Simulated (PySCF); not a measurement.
# AlH2Br: single-point calculation

The run: single-point calculation of AlH2Br, SMILES [AlH2][Br]. Method and program: RPA/STO-6G, RHF (PySCF 2.14.0).

A bond length was changed on purpose from its optimised value.

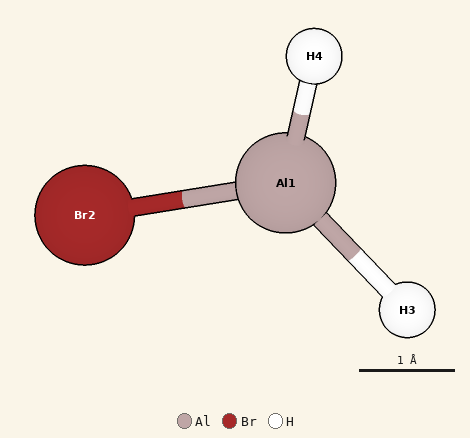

Figure 1. The input geometry (ball-and-stick view, seen at a tilt; atoms are numbered from 1 in the order of the input). Sticks mark near contacts. Bond lengths as drawn: Al–Br 2.26 Å and Al–H 1.58 to 1.89 Å.

The input (input.py)
```python
from pyscf import gto, scf
from pyscf.gw.rpa import RPA

molecule = gto.Mole()
molecule.atom = [
    ('Al', (-0.065629, 0.239359, -0.104519)),
    ('Br', (1.767571, 0.800659, 1.085481)),
    ('H', (-0.561600, -1.584800, -0.139200)),
    ('H', (-0.837029, 1.396759, -0.844619)),
]
molecule.max_memory = 1860
molecule.verbose = 4
molecule.basis = 'sto-6g'
molecule.build()

hf = scf.RHF(molecule)
hf.conv_tol = 1e-10
hf.kernel()
if not hf.converged:
    hf = hf.newton().run(hf.mo_coeff, hf.mo_occ)

rpa = RPA(hf, frozen=14)
rpa.kernel()
e_exx = hf.e_tot
e_tot = e_exx + rpa.e_corr
print(f'total energy: {e_tot:.8f} hartree')
```

Command:
```bash
OMP_NUM_THREADS=1 python input.py
```

The program's output
```
PySCF version 2.14.0

[INPUT] num. atoms = 4
[INPUT] num. electrons = 50
[INPUT] charge = 0
[INPUT] spin (= nelec alpha-beta = 2S) = 0
[INPUT] symmetry False subgroup None
[INPUT] Mole.unit = angstrom
[INPUT] Symbol           X                Y                Z      unit          X                Y                Z       unit  Magmom
[INPUT]  1 Al    -0.065629000000   0.239359000000  -0.104519000000 AA   -0.124020835829   0.452322955450  -0.197512284813 Bohr   0.0
[INPUT]  2 Br     1.767571000000   0.800659000000   1.085481000000 AA    3.340225095724   1.513026229168   2.051261803419 Bohr   0.0
[INPUT]  3 H     -0.561600000000  -1.584800000000  -0.139200000000 AA   -1.061270191556  -2.994837962211  -0.263049876539 Bohr   0.0
[INPUT]  4 H     -0.837029000000   1.396759000000  -0.844619000000 AA   -1.581755568319   2.639491972021  -1.596098589604 Bohr   0.0

nuclear repulsion = 125.713697116819
number of shells = 15
number of NR pGTOs = 174
number of NR cGTOs = 29
basis = sto-6g
ecp = {}

******** <class 'pyscf.scf.hf.RHF'> ********
method = RHF
initial guess = minao
damping factor = 0
level_shift factor = 0
DIIS = <class 'pyscf.scf.diis.CDIIS'>
diis_start_cycle = 1
diis_space = 8
diis_damp = 0
SCF conv_tol = 1e-10
SCF conv_tol_grad = None
SCF max_cycles = 50
direct_scf = True
direct_scf_tol = 1e-13
Set gradient conv threshold to 1e-05
Initial guess from minao.
init E= -2798.21597798983
  HOMO = -0.365225573877096  LUMO = 0.0320590820950728  gap/eV = 10.81067
cycle= 1 E= -2801.73195062553  delta_E= -3.52  |g|= 0.286  |ddm|= 1.91
  HOMO = -0.23443919821667  LUMO = 0.233984941309776  gap/eV = 12.74647
cycle= 2 E= -2801.78649592016  delta_E= -0.0545  |g|= 0.0544  |ddm|= 0.767
  HOMO = -0.280036986239624  LUMO = 0.287264231976033  gap/eV = 15.43705
cycle= 3 E= -2801.78842387083  delta_E= -0.00193  |g|= 0.014  |ddm|= 0.128
  HOMO = -0.285202860383729  LUMO = 0.284138877294767  gap/eV = 15.49258
cycle= 4 E= -2801.78858342726  delta_E= -0.00016  |g|= 0.00219  |ddm|= 0.0419
  HOMO = -0.284706880926384  LUMO = 0.284017240776508  gap/eV = 15.47577
cycle= 5 E= -2801.78858860285  delta_E= -5.18e-06  |g|= 0.000394  |ddm|= 0.00789
  HOMO = -0.284646234843998  LUMO = 0.28408154631869  gap/eV = 15.47587
cycle= 6 E= -2801.78858879737  delta_E= -1.95e-07  |g|= 6.5e-05  |ddm|= 0.00161
  HOMO = -0.284656434099072  LUMO = 0.284088360746762  gap/eV = 15.47633
cycle= 7 E= -2801.78858880243  delta_E= -5.06e-09  |g|= 4.73e-06  |ddm|= 0.000288
  HOMO = -0.284658065571647  LUMO = 0.284087410426992  gap/eV = 15.47635
cycle= 8 E= -2801.78858880244  delta_E= -7.28e-12  |g|= 5.52e-07  |ddm|= 1.2e-05
  HOMO = -0.284658032394631  LUMO = 0.284087674754376  gap/eV = 15.47636
```

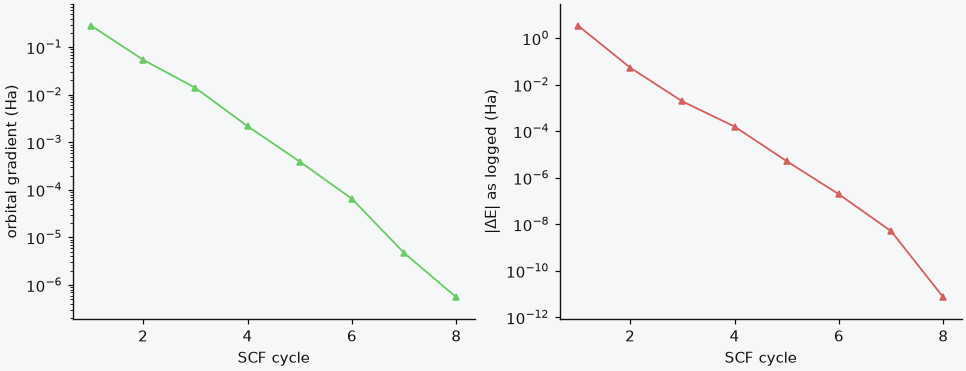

Figure 2. Convergence of the self-consistent field: orbital gradient and size of the energy change against the SCF cycle. The residual falls at every step.

```
Extra cycle  E= -2801.78858880244  delta_E= -2.73e-12  |g|= 1.18e-07  |ddm|= 1.15e-06
converged SCF energy = -2801.78858880244
ETB for Br: l = 0, exps = 0.318266096 * 2^n , n = 0..17
ETB for Br: l = 1, exps = 0.318266096 * 2^n , n = 0..15
ETB for Br: l = 2, exps = 0.318266096 * 2^n , n = 0..13
ETB for Br: l = 3, exps = 0.9917060245530345 * 2^n , n = 0..10
ETB for Br: l = 4, exps = 3.09012129 * 2^n , n = 0..6
ETB for Al: l = 0, exps = 0.2041110872 * 2^n , n = 0..15
ETB for Al: l = 1, exps = 0.2041110872 * 2^n , n = 0..13
ETB for Al: l = 2, exps = 0.2041110872 * 2^n , n = 0..10
ETB for H: l = 0, exps = 0.200224856 * 2^n , n = 0..8

WARN: Even tempered Gaussians are generated as DF auxbasis for  Br Al H

******** <class 'pyscf.gw.rpa.RPA'> ********
method = RPA
nocc = 11  nmo = 15
frozen orbitals = 14
mem_avail = 1731.14  mem_blk = 0.01  auxlen = 407

******** <class 'pyscf.df.df.DF'> ********
auxbasis = auxmol.basis = {'Br': [[0, [np.float64(41715.773734912), 1]], [0, [np.float64(20857.886867456), 1]], [0, [np.float64(10428.943433728), 1]], [0, [np.float64(5214.471716864), 1]], [0, [np.float64(2607.235858432), 1]], [0, [np.float64(1303.617929216), 1]], [0, [np.float64(651.808964608), 1]], [0, [np.float64(325.904482304), 1]], [0, [np.float64(162.952241152), 1]], [0, [np.float64(81.476120576), 1]], [0, [np.float64(40.738060288), 1]], [0, [np.float64(20.369030144), 1]], [0, [np.float64(10.184515072), 1]], [0, [np.float64(5.092257536), 1]], [0, [np.float64(2.546128768), 1]], [0, [np.float64(1.273064384), 1]], [0, [np.float64(0.636532192), 1]], [0, [np.float64(0.318266096), 1]], [1, [np.float64(10428.943433728), 1]], [1, [np.float64(5214.471716864), 1]], [1, [np.float64(2607.235858432), 1]], [1, [np.float64(1303.617929216), 1]], [1, [np.float64(651.808964608), 1]], [1, [np.float64(325.904482304), 1]], [1, [np.float64(162.952241152), 1]], [1, [np.float64(81.476120576), 1]], [1, [np.float64(40.738060288), 1]], [1, [np.float64(20.369030144), 1]], [1, [np.float64(10.184515072), 1]], [1, [np.float64(5.092257536), 1]], [1, [np.float64(2.546128768), 1]], [1, [np.float64(1.273064384), 1]], [1, [np.float64(0.636532192), 1]], [1, [np.float64(0.318266096), 1]], [2, [np.float64(2607.235858432), 1]], [2, [np.float64(1303.617929216), 1]], [2, [np.float64(651.808964608), 1]], [2, [np.float64(325.904482304), 1]], [2, [np.float64(162.952241152), 1]], [2, [np.float64(81.476120576), 1]], [2, [np.float64(40.738060288), 1]], [2, [np.float64(20.369030144), 1]], [2, [np.float64(10.184515072), 1]], [2, [np.float64(5.092257536), 1]], [2, [np.float64(2.546128768), 1]], [2, [np.float64(1.273064384), 1]], [2, [np.float64(0.636532192), 1]], [2, [np.float64(0.318266096), 1]], [3, [np.float64(1015.5069691423073), 1]], [3, [np.float64(507.75348457115365), 1]], [3, [np.float64(253.87674228557682), 1]], [3, [np.float64(126.93837114278841), 1]], [3, [np.float64(63.469185571394206), 1]], [3, [np.float64(31.734592785697103), 1]], [3, [np.float64(15.867296392848552), 1]], [3, [np.float64(7.933648196424276), 1]], [3, [np.float64(3.966824098212138), 1]], [3, [np.float64(1.983412049106069), 1]], [3, [np.float64(0.9917060245530345), 1]], [4, [np.float64(197.76776256), 1]], [4, [np.float64(98.88388128), 1]], [4, [np.float64(49.44194064), 1]], [4, [np.float64(24.72097032), 1]], [4, [np.float64(12.36048516), 1]], [4, [np.float64(6.18024258), 1]], [4, [np.float64(3.09012129), 1]]], 'Al': [[0, [np.float64(6688.3121053696), 1]], [0, [np.float64(3344.1560526848), 1]], [0, [np.float64(1672.0780263424), 1]], [0, [np.float64(836.0390131712), 1]], [0, [np.float64(418.0195065856), 1]], [0, [np.float64(209.0097532928), 1]], [0, [np.float64(104.5048766464), 1]], [0, [np.float64(52.2524383232), 1]], [0, [np.float64(26.1262191616), 1]], [0, [np.float64(13.0631095808), 1]], [0, [np.float64(6.5315547904), 1]], [0, [np.float64(3.2657773952), 1]], [0, [np.float64(1.6328886976), 1]], [0, [np.float64(0.8164443488), 1]], [0, [np.float64(0.4082221744), 1]], [0, [np.float64(0.2041110872), 1]], [1, [np.float64(1672.0780263424), 1]], [1, [np.float64(836.0390131712), 1]], [1, [np.float64(418.0195065856), 1]], [1, [np.float64(209.0097532928), 1]], [1, [np.float64(104.5048766464), 1]], [1, [np.float64(52.2524383232), 1]], [1, [np.float64(26.1262191616), 1]], [1, [np.float64(13.0631095808), 1]], [1, [np.float64(6.5315547904), 1]], [1, [np.float64(3.2657773952), 1]], [1, [np.float64(1.6328886976), 1]], [1, [np.float64(0.8164443488), 1]], [1, [np.float64(0.4082221744), 1]], [1, [np.float64(0.2041110872), 1]], [2, [np.float64(209.0097532928), 1]], [2, [np.float64(104.5048766464), 1]], [2, [np.float64(52.2524383232), 1]], [2, [np.float64(26.1262191616), 1]], [2, [np.float64(13.0631095808), 1]], [2, [np.float64(6.5315547904), 1]], [2, [np.float64(3.2657773952), 1]], [2, [np.float64(1.6328886976), 1]], [2, [np.float64(0.8164443488), 1]], [2, [np.float64(0.4082221744), 1]], [2, [np.float64(0.2041110872), 1]]], 'H': [[0, [np.float64(51.257563136), 1]], [0, [np.float64(25.628781568), 1]], [0, [np.float64(12.814390784), 1]], [0, [np.float64(6.407195392), 1]], [0, [np.float64(3.203597696), 1]], [0, [np.float64(1.601798848), 1]], [0, [np.float64(0.800899424), 1]], [0, [np.float64(0.400449712), 1]], [0, [np.float64(0.200224856), 1]]]}
Lowest orbital energy difference:  5.6875e-01
E(RPA) = -2801.84773613392  E_corr = -0.0582522357922748  E_hf = -2801.78948389813
total energy: -2801.84684104 hartree
```

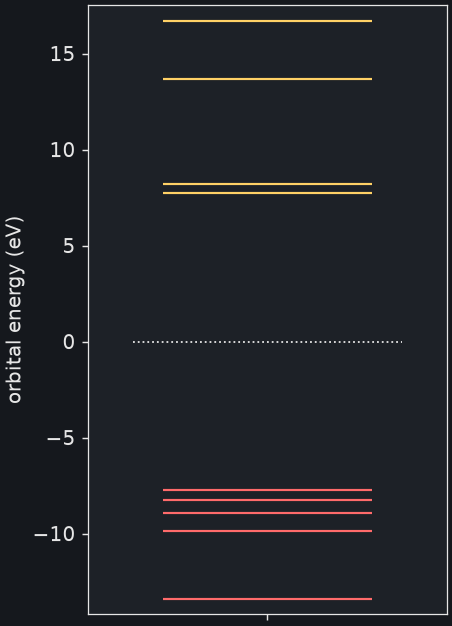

Figure 3. Orbital energies near the frontier (SCF reference); the dotted line parts filled from empty levels, and levels within 0.02 eV of each other stand side by side. Highest filled −7.75 eV, lowest empty 7.73 eV, 15.48 eV apart.

Results in brief

| quantity | value |
| --- | --- |
| outcome | converged |
| total energy | −2801.846841 hartree |
| SCF energy | −2801.788589 hartree |
| correlation energy | −0.058252 hartree |
| basis functions | 29 |
| HOMO of the SCF reference | −7.75 eV |
| LUMO of the SCF reference | 7.73 eV |
| hardware | 1 thread of Arm Neoverse V2, 24 GiB of memory available, shared host |
| wall time | 1.5 s |
| peak memory | 0.13 GiB |
